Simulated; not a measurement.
## 1T-GeI2 monolayer: gap against applied field, fitted and tested on a withheld row

System: 1T-GeI2 monolayer, 2 I and 1 Ge in the cell. Cell as run: a = 4.208, b = 4.208, c = 21.524 Å, angles 90.0, 90.0, 120.0°, 3 atoms. From the study “1T-GeI2 monolayer in a perpendicular field”.

Method: plane-wave DFT, PBE-D4, built-in PAW; response to a field along the normal, atoms held. The program's warnings: xc potential rough in thin density. Semilocal functionals give gaps that are too small, and excitons are not included. The field series itself is without spin-orbit coupling.

The smaller of the gaps on the path and on the k-mesh, counted as 0 under 0.03 eV.

Results; the value marked ? is withheld:

```csv
applied field (V/Å),gap (eV)
-0.3,2.1461
-0.1,?
0,2.1474
0.1,2.1473
0.5,2.1436
```

Choose a law, fit it, and give the withheld gap (applied field = -0.1 V/Å).

**Law.** A field shifts band edges to first order where they sit on different layers and to second order through mixing, so the gap is fitted as a parabola in the field. In symbols, E_g = c0 + c1 F + c2 F², with gap in eV.

**Fit.** Least squares on 4 rows gives c0 = 2.14743, c1 = -8.7972e-5 and c2 = -0.015137.

```csv
applied field (V/Å),computed,fit,computed − fit
-0.3,2.1461,2.14609,0.00001
0,2.1474,2.14743,-0.00003
0.1,2.1473,2.14727,0.00003
0.5,2.1436,2.14360,0.00000
```

The linear term is -8.8e-5 eV per V/Å and the quadratic one -0.0151 eV per (V/Å)².

**Prediction.** At applied field = -0.1 V/Å the law predicts 2.14729 eV. The computed value is 2.1473 eV, within one unit of its last digit of the prediction. The row lies between fitted rows, so this is an interpolation.

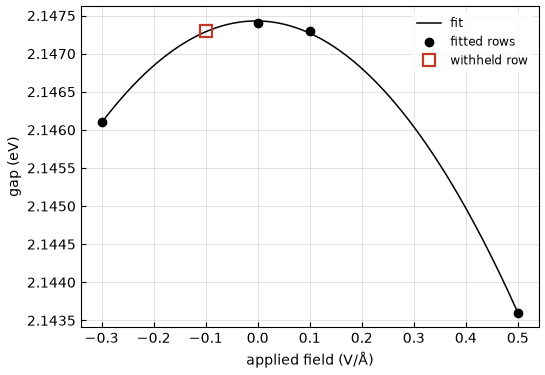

The rows, the fitted law and the withheld row.

Wall times in the study that this comes from, which may hold more runs than are used here (PBE-D4, GeI2, 3 atoms, k-mesh 12×12×1, cutoff 420 eV), all on 4 threads of Intel Xeon at 2.70GHz, shared host:

| run | runs | wall time |
| --- | --- | --- |
| SCF, bands and DOS | 2 | 21 to 24 s each |
| SCF and bands | 3 | 14 to 18 s each |

[Logs are printed without paths, hosts, clocks, repeated set-up lines and the standing remarks that a program may print on its own settings, such as how far it seeks lower states.]

[Hosts, paths, dates, database ids (printed as entryN), source tags and the programs' standing remarks are cut or masked in the printed files.]

[Maps of the electrostatic potential energy from the program leave out the sawtooth potential of an applied field or a dipole correction, so their vacuum need not be flat; planar profiles and work functions include it.]
